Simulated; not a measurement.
# Run report: ZnSe, single-point calculation

ZnSe (slab, 4 atoms in the cell), computed with DFT, PBE, PAW with the program's default frozen-core files, scalar-relativistic, no spin polarisation.

It belongs to a series of runs on one base structure; here: PAW files. Figures and captions count atoms from 1; the log counts them from 0 in places.

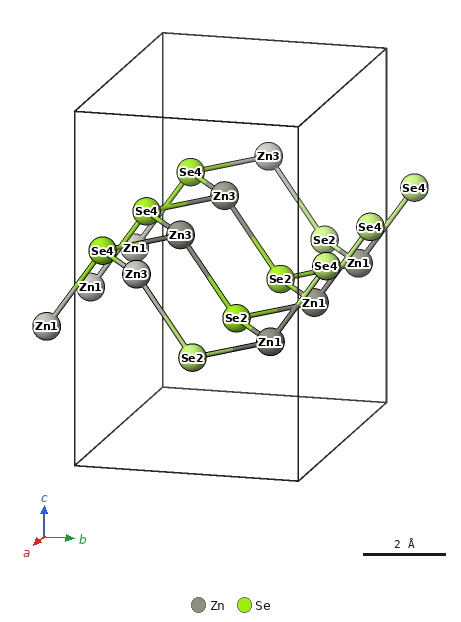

The structure (ball-and-stick view of the 2 × 1 repeat of the cell, with the vacuum cut short, seen slightly off an axis; neighbours outside the cell are drawn fainter; atoms are numbered from 1 in the order of the input). Near neighbours in the crystal (not all of them lie inside the picture): Zn has 3 Se at 2.48 Å; Se has 3 Zn at 2.48 Å.

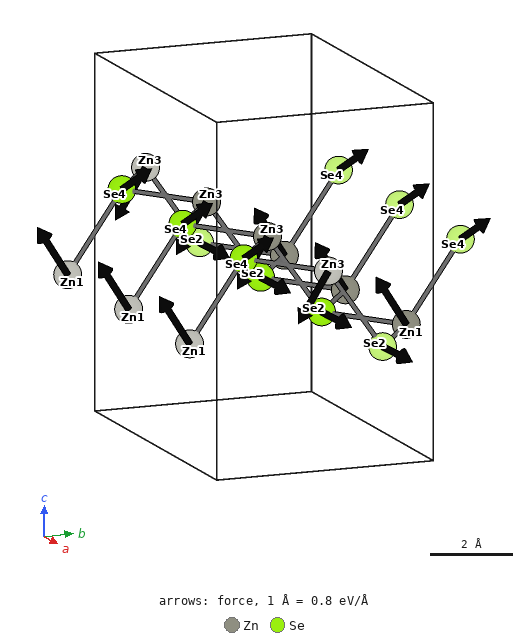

Forces on the atoms as black arrows (ball-and-stick view of the 2 × 1 repeat of the cell, with the vacuum cut short, seen slightly off an axis; neighbours outside the cell are drawn fainter; atoms are numbered from 1 in the order of the input). The largest act on Zn1, Zn3 (1.21 eV/Å); Se2, Se4 (0.75 eV/Å). The geometry is not a stationary point of this energy.

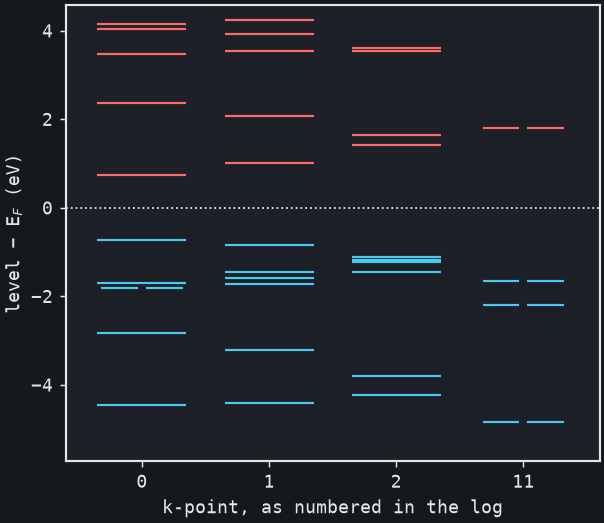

Kohn–Sham levels near the Fermi level (dotted) at the few k-points that the log prints; levels within 0.02 eV of each other stand side by side. Among these points the highest filled and lowest empty levels are 1.46 eV apart, which is the gap on the mesh.

The input that produced these results follows, with the program's output.

The input
```yaml
crystal:
  lattice:
    - [4.0536314812, 0.0, 0.0]
    - [0.0, 5.7327006175, 0.0]
    - [0.0, 0.0, 18.0268]
  atoms:
    - { symbol: Zn, position: [0.0, 0.875, 0.4437832632] }
    - { symbol: Se, position: [0.5, 0.625, 0.4437832632] }
    - { symbol: Zn, position: [0.5, 0.375, 0.5562167368] }
    - { symbol: Se, position: [0.0, 0.125, 0.5562167368] }
kpoints:
  mp_grid: { grid: [6, 5, 1] }
scf:
  occupations: { method: fermi_dirac, width: 0.02 }
hamiltonian:
  xc: pbe
  pseudopotentials: { kind: paw }
output:
  forces: true
  stress: true
  eigenvalues: true
  populations: true
efield:
  axis: 3
  amplitude: 0
  dipole_correction: true
```

Run as:
```bash
dft run input.yaml --threads 1 --pin off --max-ram 3584MiB --backend cpu --events-out ev --progress --plain --runs-dir out
```

What the program printed
```
Engine: dft, x86_64-unknown-linux-gnu
Pseudopotentials: kind: paw
Pseudopotential: Zn, paw, valence charge 12, recommended cutoff 420 eV (normal), Zn.paw
Pseudopotential: Se, paw, valence charge 16, recommended cutoff 420 eV (normal), Se.paw
Functional definition: PBE
  parameter kappa = 0.804
  parameter beta = 0.06672455060314922
  exchange = pbe_x(kappa = kappa, mu = beta*pi^2/3)
  correlation = pbe_c(beta = beta)
Crystal: 4 atoms, lattice volume = 418.911 Å³
Basis set: ecut = 420 eV, 8231 PW (Γ), exchange–correlation on 60×80×250 points (8 copies of the dense FFT grid, shifted against one another)
Bands: 34, of which v1, the nominal top of the filled ones, is band 28 counted from 1 (27 counted from 0)
Symmetry: 2 space group operations
k-points: 12 of 30 (time reversal used)
Non-local potential: Zn, projectors of the file, l = 0: 2, l = 1: 2, l = 2: 3, l = 3: 1
Non-local potential: Se, projectors of the file, l = 0: 2, l = 1: 2, l = 2: 3, l = 3: 1
PAW form: soft (Blöchl's): semilocal exchange-correlation on the pseudo side does not see the compensation charge
PAW one-centre angular grid: Zn, 590 points (default); XC on 64 Gauss nodes
PAW one-centre angular grid: Se, 590 points (default); XC on 64 Gauss nodes
Initial density: superposition of atomic densities (neutral atoms: chi_scale 0, normalization atom), corrected by the library's trained network
Initial wavefunctions: pseudopotential atomic-orbital guess
Functional: x = pbe(κ = 0.804, μ = 0.2195149727645171), c = pbe(β = 0.06672455060314922)
SCF iter   1: F=—  HF=-17577.420945 eV  |F-HF|=—  |Δ(HF+E_count)|=         —  Δρ=7.38e-4  dr2=2.10e-3  ethr=1.77e-3  p=0.000 e·Å  D=4.49e-14 V/Å  ΔV_dip=-0.00 eV  dr2_dipole=2.03e-9  V_vac-E_F(+/−)=4.45/4.45 eV  ⟨swp⟩=8.4  Hψ=1977  notcnv=0
efield: sawtooth ramp at fractional position 0.9500 (placed from the atoms, in the widest stretch of the axis that holds none; the zero of the levels goes with the place), width 0.1000; the density the first Hamiltonian is built on has a dipole p = 0.000 e·Å; the dipole correction subtracts the counter field D = 4.49e-14 V/Å, which shifts the + side's vacuum level by -0.00 eV against the − side's; the planar-averaged density in the ramp window peaks in size at 1.6e-5 e/Å³
preconditioner: auto → Resta (q_TF=auto, 1.951 Å⁻¹)  ε∞=2.2  [insulator: Δε(μ)=1.452 eV  Ē_g=9.756 eV  σ=0.020 eV  W_gap=1.00  n_scr=54 (ndim 8)  ℏωp=10.9 eV  f_vac=0.710  D(μ)=0.00/eV (n_scr^D=0)  ε∞_Penn≈2.2  vacuum switching on, ρ_ref=6.9e-3 e/Å³]
SCF iter   2: F=—  HF=-17577.421954 eV  |F-HF|=—  |Δ(HF+E_count)|=   1.01e-3  Δρ=3.74e-4  dr2=5.94e-4  ethr=3.74e-6  p=0.000 e·Å  D=1.25e-5 V/Å  ΔV_dip=-0.00 eV  dr2_dipole=6.04e-10  V_vac-E_F(+/−)=4.46/4.46 eV  ⟨swp⟩=2.2  Hψ=787  notcnv=0  defer=20
SCF iter   3: F=—  HF=-17577.422395 eV  |F-HF|=—  |Δ(HF+E_count)|=   4.42e-4  Δρ=1.55e-4  dr2=1.70e-4  ethr=1.06e-6  p=-0.000 e·Å  D=-2.70e-6 V/Å  ΔV_dip=0.00 eV  dr2_dipole=2.92e-10  V_vac-E_F(+/−)=4.47/4.47 eV  ⟨swp⟩=2.4  Hψ=673  notcnv=0  defer=20
SCF iter   4: F=—  HF=-17577.422395 eV  |F-HF|=—  |Δ(HF+E_count)|=   5.36e-7  Δρ=5.17e-5  dr2=1.82e-5  ethr=3.03e-7  p=-0.000 e·Å  D=-8.02e-6 V/Å  ΔV_dip=0.00 eV  dr2_dipole=1.66e-9  V_vac-E_F(+/−)=4.47/4.47 eV  ⟨swp⟩=3.0  Hψ=747  notcnv=0  defer=20
SCF iter   5: F=—  HF=-17577.422393 eV  |F-HF|=—  |Δ(HF+E_count)|=   1.54e-6  Δρ=3.15e-5  dr2=3.47e-6  ethr=3.25e-8  p=0.000 e·Å  D=7.43e-6 V/Å  ΔV_dip=-0.00 eV  dr2_dipole=2.72e-9  V_vac-E_F(+/−)=4.47/4.47 eV  ⟨swp⟩=2.0  Hψ=595  notcnv=0  defer=20
SCF iter   6: F=—  HF=-17577.422393 eV  |F-HF|=—  |Δ(HF+E_count)|=   4.65e-7  Δρ=9.65e-6  dr2=3.85e-7  ethr=6.20e-9  p=-0.000 e·Å  D=-2.21e-6 V/Å  ΔV_dip=0.00 eV  dr2_dipole=1.70e-10  V_vac-E_F(+/−)=4.47/4.47 eV  ⟨swp⟩=2.0  Hψ=580  notcnv=0  defer=20
SCF iter   7: F=-17577.422393 eV  HF=-17577.422393 eV  |F-HF|=1.09e-7  |Δ(HF+E_count)|=   2.82e-7  Δρ=2.68e-6  dr2=3.59e-8  ethr=1.79e-10  p=-0.000 e·Å  D=-4.04e-7 V/Å  ΔV_dip=0.00 eV  dr2_dipole=7.15e-12  V_vac-E_F(+/−)=4.47/4.47 eV  ⟨swp⟩=10.9  Hψ=1739  notcnv=0
SCF 1 converged in 7 iterations: F = -17577.422393 eV  dr2 = 3.59e-8
  greatest PAW one-centre occupation: 1.000 electrons in one spin orbital (limit 2), on the Se atom at site 1 (counted from 0), in its partial waves of l = 2
SCF converged after 7 iterations
Free energy (F): -17577.422393 eV
Harris-Foulkes:  -17577.422393 eV  (|F-HF|=1.09e-7)
Internal energy: -17577.422393 eV  (E = F + TS)
E sigma→0 (E₀):  -17577.422393 eV
Fermi energy:    -1.917333 eV
Dipole field:    D = 0.000002 V/Å  (p = 0.000005 e·Å, saw-weighted, corrected)
Work function:   Φ+ = 4.4721 eV   Φ− = 4.4721 eV
Levels:          The Fermi level and band energies are counted from a zero that moves with the ramp; work functions are not
--- Per-component energies (eV) ---
  E_band       = -1267.757843
  E_kinetic    = 493.965620
  E_local      = -32425.622131  (includes V_loc(G=0)·N_el)
  E_nonlocal   = 38.511305
  E_hartree    = 15639.936157
  E_xc         = -478.689806
  E_vxc        = -294.507189  (∫ρ·V_xc dr)
  E_paw        = -7480.600317  (= ΣΔE_a)
  E_vpaw       = -359.984784  (= ΣTr[D̂ρ^β])
  E_aug_tail   = -0.001868  (compensation charges beyond the density's cutoff)
  E_efield     = 0.000000  (sawtooth field / dipole correction)
  E_vefield    = 0.000000  (∫n·V_field dr)
  E_ewald      = 6635.078645
  E_smearing   = -0.000000  (= −TS)
  E_closure    = 0.000000  (closes the sum)
  Σ components = -17577.422393   (vs F -17577.422393, Δ=0.00e0)
--- Forces (eV/Å), atoms counted from 1 ---
  atom   1  Zn     0.00000000    -0.64662340     1.02246705
  atom   2  Se     0.00000000     0.64665290    -0.37538668
  atom   3  Zn     0.00000000    -0.64662823    -1.02246440
  atom   4  Se     0.00000000     0.64665360     0.37538422
  max |Σ_I F_I| component: 5.49e-5 eV/Å
--- Stress (GPa, compression-positive) ---
       -0.863425       0.000000       0.000000
        0.000000      -0.882642      -0.000002
        0.000000      -0.000002      -0.501597
  P = ⅓ Tr σ = -0.7492 GPa (-7.492 kbar)
--- Band table (eV; the first three rows and the last of 12) ---
  k-point 0: bands = ["-49.0985", "-49.0984", "-49.0960", "-49.0960", "-49.0348", "-49.0348", "-49.0206", "-49.0206", "-49.0047", "-49.0046", "-14.7696", "-14.2184", "-8.9557", "-8.9452", "-8.9414", "-8.8615", "-8.7980", "-8.7400", "-8.7150", "-8.7139", "-8.7099", "-8.6073", "-6.3713", "-4.7494", "-3.7384", "-3.7302", "-3.6227", "-2.6497", "-1.1851", "0.4484", "1.5517", "2.1066", "2.2336", "2.7807"]
  k-point 1: bands = ["-49.0985", "-49.0984", "-49.0960", "-49.0960", "-49.0348", "-49.0348", "-49.0206", "-49.0206", "-49.0047", "-49.0046", "-14.7184", "-14.2721", "-8.9504", "-8.9395", "-8.9395", "-8.8723", "-8.7902", "-8.7422", "-8.7179", "-8.7125", "-8.7089", "-8.6316", "-6.3360", "-5.1317", "-3.6411", "-3.5164", "-3.3742", "-2.7607", "-0.9164", "0.1535", "1.6298", "1.9996", "2.3156", "2.7070"]
  k-point 2: bands = ["-49.0985", "-49.0985", "-49.0960", "-49.0960", "-49.0348", "-49.0348", "-49.0206", "-49.0206", "-49.0047", "-49.0046", "-14.5827", "-14.4120", "-8.9404", "-8.9366", "-8.9225", "-8.8972", "-8.7714", "-8.7520", "-8.7140", "-8.7097", "-8.7081", "-8.6813", "-6.1456", "-5.7214", "-3.3801", "-3.1468", "-3.0936", "-3.0441", "-0.4996", "-0.2674", "1.6179", "1.6936", "2.8300", "3.1461"]
  k-point 11: bands = ["-49.0983", "-49.0983", "-49.0961", "-49.0960", "-49.0348", "-49.0348", "-49.0206", "-49.0206", "-49.0046", "-49.0045", "-14.2217", "-14.2217", "-8.9079", "-8.9079", "-8.8284", "-8.8284", "-8.7746", "-8.7746", "-8.6825", "-8.6825", "-8.5258", "-8.5258", "-6.7524", "-6.7524", "-4.1093", "-4.1093", "-3.5826", "-3.5826", "-0.1204", "-0.1204", "2.6950", "2.6950", "3.8924", "3.8924"]
--- Löwdin populations: 4 sites ---
  site symbol       q [e]
     0     Zn     10.8507
     1     Se     16.9635
     2     Zn     10.8507
     3     Se     16.9635
  spilling = 0.006635 (of n_electrons = 56.000000)
```

File populations.tsv
```
# site	symbol	l	j	q
# orbitals = lowdin
# n_electrons = 56.000000
# spilling = 0.006635
0	Zn	0_4S	-	0.867461
0	Zn	2_3D	-	9.983236
1	Se	0_4S	-	1.926820
1	Se	1_4P	-	5.036793
1	Se	2_3D	-	9.999917
2	Zn	0_4S	-	0.867462
2	Zn	2_3D	-	9.983236
3	Se	0_4S	-	1.926820
3	Se	1_4P	-	5.036789
3	Se	2_3D	-	9.999917
```

Summary

```tsv
quantity	value
outcome	converged
electrons treated	56
free energy	−17577.4224 eV
Fermi energy	−1.917 eV
gap on the k-point mesh	1.46 eV
largest force (length of the vector)	1.210 eV/Å
hardware	1 thread of Intel Xeon @ 2.50GHz (Skylake/Cascade Lake), 32 GiB of memory available, shared host
wall time	19 s
peak memory	0.59 GiB
```
